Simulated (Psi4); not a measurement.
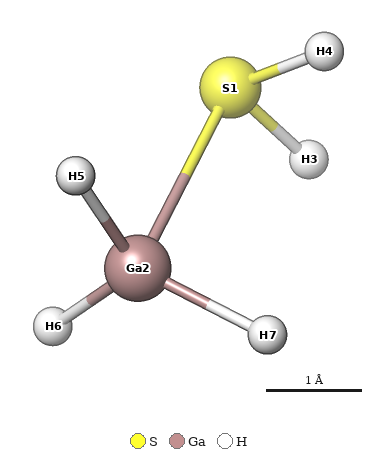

Figure 1. The structure (ball-and-stick view, seen at a tilt; atoms are numbered from 1 in the order of the input). Sticks mark near contacts. Bond lengths as drawn: Ga–H 1.57 to 1.58 Å, Ga–S 2.60 Å and H–S 1.34 Å.

**Single-point calculation of GaH5S**

- system: GaH5S
- method: MP2/def2-SVPD, RHF (Psi4 1.11)

The geometry comes from this level: PBE0-D4/def2-TZVP.

### Input (calc.py)
```python
import psi4

psi4.set_memory('1600 MB')
psi4.set_num_threads(1)
psi4.set_output_file('output.dat', False)

molecule = psi4.geometry("""
0 1
S     -0.794500    -1.301600     0.079900
Ga     0.181600     1.099400    -0.113700
H     -0.081600    -1.698200     1.147200
H      0.042100    -1.903600    -0.781700
H     -0.401300     1.363700    -1.552200
H     -0.587500     1.657800     1.141400
H      1.702400     0.714400     0.033400
units angstrom
symmetry c1
""")

psi4.set_options(dict(basis='def2-SVPD', scf_type='df', num_frozen_docc=14, scf_initial_accelerator='none'))

E = psi4.energy('mp2', molecule=molecule)
print(f'total energy {E:.8f} hartree = {E * 27.211386:.5f} eV')
for k, v in sorted(psi4.core.scalar_variables().items()):
    print(f'{k:45s} {v:18.10f}')
```

Run on 1 thread of Intel Xeon (Sapphire Rapids), 16 GiB of memory available, shared host.

Launch command:
```bash
python calc.py
```

### Log
```
Psi4 1.11 release

   => Loading Basis Set <=

    Name: DEF2-SVPD
    Role: ORBITAL
    Keyword: BASIS

         ---------------------------------------------------------
                                   SCF
                              RHF Reference
                        1 Threads,   1525 MiB Core
         ---------------------------------------------------------

  ==> Geometry <==

    Molecular point group: c1
    Full point group: C1

    Geometry (in Angstrom), charge = 0, multiplicity = 1:

       Center              X                  Y                   Z               Mass
    ------------   -----------------  -----------------  -----------------  -----------------
         S           -0.679284560024    -1.625350450909     0.129875682157    31.972071174400
         GA           0.296815439976     0.775649549091    -0.063724317843    68.925573500000
         H            0.033615439976    -2.021950450909     1.197175682157     1.007825032230
         H            0.157315439976    -2.227350450909    -0.731724317843     1.007825032230
         H           -0.286084560024     1.039949549091    -1.502224317843     1.007825032230
         H           -0.472284560024     1.334049549091     1.191375682157     1.007825032230
         H            1.817615439976     0.390649549091     0.083375682157     1.007825032230

  Running in c1 symmetry.

  Rotational constants: A =      1.54878  B =      0.10312  C =      0.10290 [cm^-1]
  Rotational constants: A =  46431.29421  B =   3091.56772  C =   3084.81899 [MHz]
  Nuclear repulsion =  165.267785444049139

  Charge       = 0
  Multiplicity = 1
  Electrons    = 52
  Nalpha       = 26
  Nbeta        = 26

  ==> Algorithm <==

  SCF Algorithm Type is DF.
  DIIS enabled.
  MOM disabled.
  Fractional occupation disabled.
  Guess Type is SAD.
  Energy threshold   = 1.00e-08
  Density threshold  = 1.00e-08
  Integral threshold = 1.00e-12

  ==> Primary Basis <==

  Basis Set: DEF2-SVPD
    Blend: DEF2-SVPD
    Number of shells: 45
    Number of basis functions: 105
    Number of Cartesian functions: 111
    Spherical Harmonics?: true
    Max angular momentum: 2

   => Loading Basis Set <=

    Name: (DEF2-SVPD AUX)
    Role: JKFIT
    Keyword: DF_BASIS_SCF

  ==> Integral Setup <==

  DFHelper Memory: AOs need 0.044 GiB; user supplied 1.118 GiB.
  SCF_SUBTYPE=INCORE selected. In-core MEM_DF algorithm will be used.
  Using in-core AOs.

  ==> MemDFJK: Density-Fitted J/K Matrices <==

    J tasked:                   Yes
    K tasked:                   Yes
    wK tasked:                   No
    Memory [MiB]:              1144
    Algorithm:                 Core
    Schwarz Cutoff:           1E-12
    Mask sparsity (%):       0.5986
    Fitting Condition:        1E-10

   => Auxiliary Basis Set <=

  Basis Set: (DEF2-SVPD AUX)
    Blend: DEF2-UNIVERSAL-JKFIT
    Number of shells: 128
    Number of basis functions: 484
    Number of Cartesian functions: 626
    Spherical Harmonics?: true
    Max angular momentum: 5

  Minimum eigenvalue in the overlap matrix is 1.3393320379E-03.
  Reciprocal condition number of the overlap matrix is 1.9388115113E-04.
    Using symmetric orthogonalization.

  ==> Pre-Iterations <==

  SCF Guess: Superposition of Atomic Densities via on-the-fly atomic UHF (no occupation information).

   -------------------------
    Irrep   Nso     Nmo
   -------------------------
     A        105     105
   -------------------------
    Total     105     105
   -------------------------

  ==> Iterations <==

                           Total Energy        Delta E     RMS |[F,P]|

   @DF-RHF iter SAD: -2318.92495304519480   -2.31892e+03   0.00000e+00
   @DF-RHF iter   1: -2321.53162115963232   -2.60667e+00   2.28370e-02 DIIS
   @DF-RHF iter   2: -2314.61174575886253    6.91988e+00   5.45009e-02 DIIS
   @DF-RHF iter   3: -2323.24987638522771   -8.63813e+00   2.28715e-03 DIIS
   @DF-RHF iter   4: -2323.29532329013591   -4.54469e-02   3.85988e-04 DIIS
   @DF-RHF iter   5: -2323.29702605824832   -1.70277e-03   1.16851e-04 DIIS
   @DF-RHF iter   6: -2323.29724878668321   -2.22728e-04   3.16834e-05 DIIS
   @DF-RHF iter   7: -2323.29726736344855   -1.85768e-05   7.39048e-06 DIIS
   @DF-RHF iter   8: -2323.29726844412380   -1.08068e-06   1.63069e-06 DIIS
   @DF-RHF iter   9: -2323.29726847807615   -3.39523e-08   3.86629e-07 DIIS
   @DF-RHF iter  10: -2323.29726848068003   -2.60388e-09   7.51769e-08 DIIS
   @DF-RHF iter  11: -2323.29726848081646   -1.36424e-10   1.79303e-08 DIIS
   @DF-RHF iter  12: -2323.29726848082419   -7.73070e-12   3.65845e-09 DIIS
  Energy and wave function converged.

  ==> Post-Iterations <==

    Orbital Energies [Eh]
    ---------------------

    Doubly Occupied:

       1A   -378.757863     2A    -91.995097     3A    -48.125997
       4A    -42.468027     5A    -42.465030     6A    -42.465011
       7A     -9.026150     8A     -6.713940     9A     -6.713023
      10A     -6.711356    11A     -6.363516    12A     -4.462088
      13A     -4.455782    14A     -4.455776    15A     -1.175008
      16A     -1.168197    17A     -1.168064    18A     -1.163708
      19A     -1.163606    20A     -1.034562    21A     -0.636615
      22A     -0.601291    23A     -0.542107    24A     -0.434592
      25A     -0.404141    26A     -0.402182

    Virtual:

      27A      0.052685    28A      0.067941    29A      0.089973
      30A      0.095775    31A      0.098686    32A      0.106590
      33A      0.129563    34A      0.146255    35A      0.146986
      36A      0.166815    37A      0.168805    38A      0.200105
      39A      0.215684    40A      0.223181    41A      0.232568
      42A      0.250179    43A      0.288479    44A      0.307827
      45A      0.311938    46A      0.318583    47A      0.327055
      48A      0.327937    49A      0.355841    50A      0.359755
      51A      0.365869    52A      0.392396    53A      0.409784
      54A      0.413381    55A      0.414159    56A      0.433103
      57A      0.443968    58A      0.472228    59A      0.519415
      60A      0.521849    61A      0.539877    62A      0.542730
      63A      0.558580    64A      0.651562    65A      0.659649
      66A      0.714297    67A      0.769924    68A      0.771519
      69A      0.788945    70A      0.814755    71A      0.824369
      72A      0.893021    73A      0.902982    74A      0.980623
      75A      1.028927    76A      1.045644    77A      1.064061
      78A      1.171048    79A      1.253574    80A      1.262566
      81A      1.267402    82A      1.297248    83A      1.368484
      84A      1.429333    85A      1.433257    86A      1.831665
      87A      1.909409    88A      1.924281    89A      1.968088
      90A      2.016351    91A      2.059960    92A      2.071844
      93A      2.074803    94A      2.087057    95A      2.100226
      96A      2.150241    97A      2.249577    98A      2.252141
      99A      2.502801   100A      2.567715   101A      2.579458
     102A      2.593638   103A      2.784046   104A      2.908973
     105A      2.912092

    Final Occupation by Irrep:
              A
    DOCC [    26 ]
    NA   [    26 ]
    NB   [    26 ]

  @DF-RHF Final Energy: -2323.29726848082419

   => Energetics <=

    Nuclear Repulsion Energy =            165.2677854440491387
    One-Electron Energy =               -3566.9846475923550315
    Two-Electron Energy =                1078.4195936674816494
    Total Energy =                      -2323.2972684808246413

Computation Completed

Properties will be evaluated at   0.000000,   0.000000,   0.000000 [a0]

Properties computed using the SCF density matrix

 Multipole Moments:

 ------------------------------------------------------------------------------------
     Multipole            Electronic (a.u.)      Nuclear  (a.u.)        Total (a.u.)
 ------------------------------------------------------------------------------------

 L = 1.  Multiply by 2.5417464519 to convert [e a0] to [Debye]
 Dipole X            :          0.7875219           -0.7881993           -0.0006774
 Dipole Y            :          5.2257931           -6.5103398           -1.2845467
 Dipole Z            :         -0.5062618            0.6435188            0.1372570
 Magnitude           :                                                    1.2918592

 ------------------------------------------------------------------------------------

	total time  =          1 seconds =       0.02 minutes

  //>>>>>>>>>>>>>>>>>>>>>>>>>>>>>>>>>>>//
  //               DFMP2               //
  //<<<<<<<<<<<<<<<<<<<<<<<<<<<<<<<<<<<//

   => Loading Basis Set <=

    Name: (DEF2-SVPD AUX)
    Role: RIFIT
    Keyword: DF_BASIS_MP2

	 --------------------------------------------------------
	                          DF-MP2
	      2nd-Order Density-Fitted Moller-Plesset Theory
	              RMP2 Wavefunction,   1 Threads

	 --------------------------------------------------------

   => Auxiliary Basis Set <=

  Basis Set: (DEF2-SVPD AUX)
    Blend: DEF2-SVPD-RI
    Number of shells: 106
    Number of basis functions: 336
    Number of Cartesian functions: 402
    Spherical Harmonics?: true
    Max angular momentum: 4

	 --------------------------------------------------------
	                 NBF =   105, NAUX =   336
	 --------------------------------------------------------
	   CLASS    FOCC     OCC    AOCC    AVIR     VIR    FVIR
	   PAIRS      14      26      12      79      79       0
	 --------------------------------------------------------

	-----------------------------------------------------------
	 ==================> DF-MP2 Energies <====================
	-----------------------------------------------------------
	 Reference Energy          =   -2323.2972684808241866 [Eh]
	 Singles Energy            =      -0.0000000000000000 [Eh]
	 Same-Spin Energy          =      -0.1002371813975826 [Eh]
	 Opposite-Spin Energy      =      -0.2947268116475521 [Eh]
	 Correlation Energy        =      -0.3949639930451347 [Eh]
	 Total Energy              =   -2323.6922324738693533 [Eh]
	-----------------------------------------------------------
	 ================> DF-SCS-MP2 Energies <==================
	-----------------------------------------------------------
	 SCS Same-Spin Scale       =       0.3333333333333333 [-]
	 SCS Opposite-Spin Scale   =       1.2000000000000000 [-]
	 SCS Same-Spin Energy      =      -0.0334123937991942 [Eh]
	 SCS Opposite-Spin Energy  =      -0.3536721739770625 [Eh]
	 SCS Correlation Energy    =      -0.3870845677762567 [Eh]
	 SCS Total Energy          =   -2323.6843530486003147 [Eh]
	-----------------------------------------------------------

	total time  =          1 seconds =       0.02 minutes
```

### Standard output
```
total energy -2323.69223247 hartree = -63230.88628 eV
CURRENT CORRELATION ENERGY                         -0.3949639930
CURRENT ENERGY                                  -2323.6922324739
CURRENT REFERENCE ENERGY                        -2323.2972684808
CUSTOM SCS-MP2 CORRELATION ENERGY                  -0.3870845678
CUSTOM SCS-MP2 TOTAL ENERGY                     -2323.6843530486
DD SOLVATION ENERGY                                 0.0000000000
HF KINETIC ENERGY                                2322.7350738952
HF POTENTIAL ENERGY                             -4646.0323423760
HF TOTAL ENERGY                                 -2323.2972684808
HF VIRIAL RATIO                                     2.0002420399
MP2 CORRELATION ENERGY                             -0.3949639930
MP2 DOUBLES ENERGY                                 -0.3949639930
MP2 OPPOSITE-SPIN CORRELATION ENERGY               -0.2947268116
MP2 SAME-SPIN CORRELATION ENERGY                   -0.1002371814
MP2 SINGLES ENERGY                                 -0.0000000000
MP2 TOTAL ENERGY                                -2323.6922324739
NUCLEAR REPULSION ENERGY                          165.2677854440
ONE-ELECTRON ENERGY                             -3566.9846475924
PCM POLARIZATION ENERGY                             0.0000000000
PE ENERGY                                           0.0000000000
SCF ITERATION ENERGY                            -2323.2972684808
SCF ITERATIONS                                     12.0000000000
SCF TOTAL ENERGY                                -2323.2972684808
SCS-MP2 CORRELATION ENERGY                         -0.3870845678
SCS-MP2 TOTAL ENERGY                            -2323.6843530486
TWO-ELECTRON ENERGY                              1078.4195936675
```

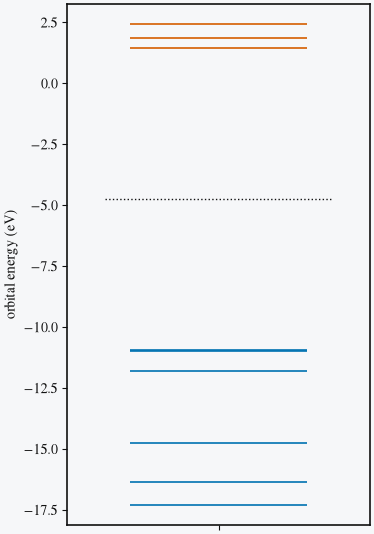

Figure 2. Orbital energies near the frontier (SCF reference); the dotted line parts filled from empty levels, and levels within 0.02 eV of each other stand side by side. Highest filled −10.94 eV, lowest empty 1.43 eV, 12.37 eV apart.

### Results in brief

| quantity | value |
| --- | --- |
| outcome | converged |
| total energy | −2323.692232 hartree |
| SCF energy | −2323.297268 hartree |
| MP2 energy | −2323.692232 hartree |
| correlation energy | −0.394964 hartree |
| basis functions | 105 |
| HOMO of the SCF reference | −10.94 eV |
| LUMO of the SCF reference | 1.43 eV |
| wall time | 2.2 s |
| peak memory | 0.24 GiB |
